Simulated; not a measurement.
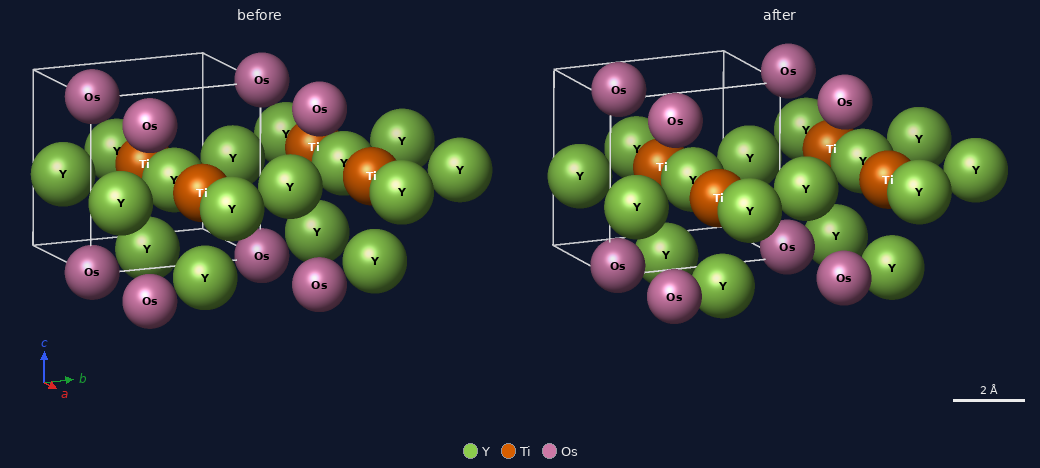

The structure of a crystal of Y3TiOs (built on the cubic perovskite type) (coarse preliminary run) before (left) and after (right) a relaxation, at one scale.

A spheres-only model of the cell of the calculation, repeated 2 × 2 × 1 with one cell outlined, seen slightly off an axis.

Method: DFT PBE, scalar-relativistic, plane waves, PAW. Set-up: plane-wave cutoff 420 eV; k-point mesh 6 × 6 × 6; occupations gaussian; smearing width 0.1 eV; no spin polarisation; cell and atoms relaxed; force threshold 0.015 eV/Å; at most 120 steps.

Q: What changed between the two?

A: The run was cut off at its time limit before the relaxation converged, so the last structure is only a point on the way. The atom that moves furthest relative to the cell is the Os atom (0.33 Å along [−1 3 3]). Largest moves by element: Os 0.33 Å, Y 0.17 Å, Ti 0.12 Å. The volume changes by +0.7 %, with a 5.055 → 5.084 Å (+0.6 %), b 5.076 → 5.092 Å (+0.3 %), c 5.072 → 5.070 Å (0.0 %), α 87.7° → 86.7°, β 89.9° → 91.1°, γ 89.1° → 90.2°. Among the contacts that change: Os–Y 3.799 → 4.139 Å, Os–Y 3.723 → 4.046 Å, Os–Y 3.522 → 3.257 Å, Y–Y 3.540 → 3.753 Å. Among the angles between lasting bonds that change: Os–Y–Os 175.1° → 162.2°, Os–Y–Os 174.4° → 162.9°, Os–Y–Os 178.6° → 167.7°. The space group stays P1 (No. 1). After 2 geometry steps the energy has fallen by 48.1 meV per atom. Largest force component: 1.2 eV/Å at the start, 0.42 eV/Å at the end. The pressure goes from 0.04 to 0.46 GPa.

The PBE cell relaxation behind this (5 atoms in its input) was stopped at its time limit after 5.6 min of wall time on one thread of Arm Neoverse N1, with a peak memory of 0.66 GiB. Launch command: `dft run input.yaml --threads 1 --pin off --max-ram 2560MiB --backend cpu --events-out ev --progress --plain --runs-dir out`. The host was shared, so the time is rough. The program was a development build.
